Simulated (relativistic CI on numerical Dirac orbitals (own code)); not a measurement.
**Run report: Ta⁴⁺, relativistic CI calculation**

Ta⁴⁺. Computed at this level: Dirac-Coulomb-Breit CI, KLI orbitals optimised for each configuration, model QED (radiative potential, 1s self-energy scaled to tabulated hydrogen-like ionisation energies), valence Slater integrals scaled by 0.9, one configuration in a parametric crystal field (relativistic CI on numerical Dirac orbitals, in-house).

### Input file
```
atom Ta  Z=73  charge=4  electrons=69
nucleus A=181  rms_radius_fm=5.3507
hamiltonian dirac-coulomb  breit=on  qed=on  c_scale=1
orbitals kli  potential=per-configuration
slater_scale 0.9
correlation none
mixing on
configurations
  [Xe] 4f14 5d
end
crystal_field Oh 10Dq=62900
```

The program writes its results to a structured record and prints no log; tables and figures of this report are taken from that record.

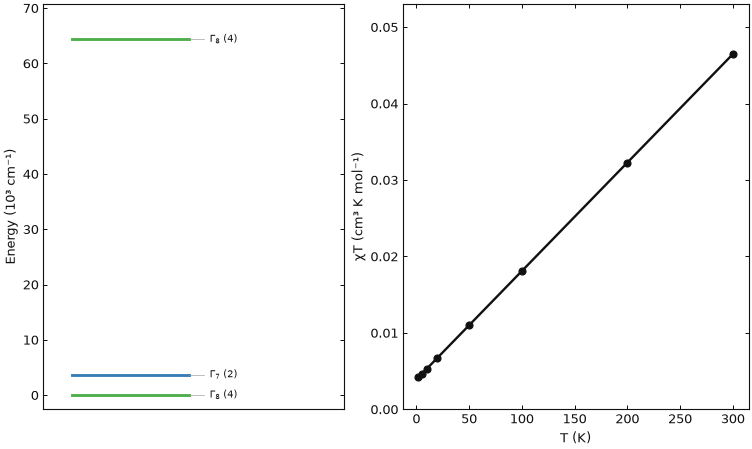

Ta⁴⁺ (5d) in a field of Oh symmetry with 10Dq = 62,900 cm⁻¹. Labels give the double-group representation and, in brackets, the degeneracy; the lowest 3 of 3 levels are drawn. One open-shell configuration in a parametric field without covalency; powder susceptibility by Van Vleck's formula. The ground level is Γ₈, a quartet, with total spin S = 0.50 (from expectation values). The next level lies at 3,670 cm⁻¹ (Γ₇). The field lowers the ground state by 22,900 cm⁻¹ against the free ion. χT is close to 0 cm³ K mol⁻¹ at 2 K, 0.0110 at 50 K and 0.0465 at 300 K, an effective moment of 0.61 μB at room temperature.

### Summary

| quantity | value |
| --- | --- |
| outcome | converged |
| levels computed | 3 |
| hardware | 1 CPU thread, shared host |
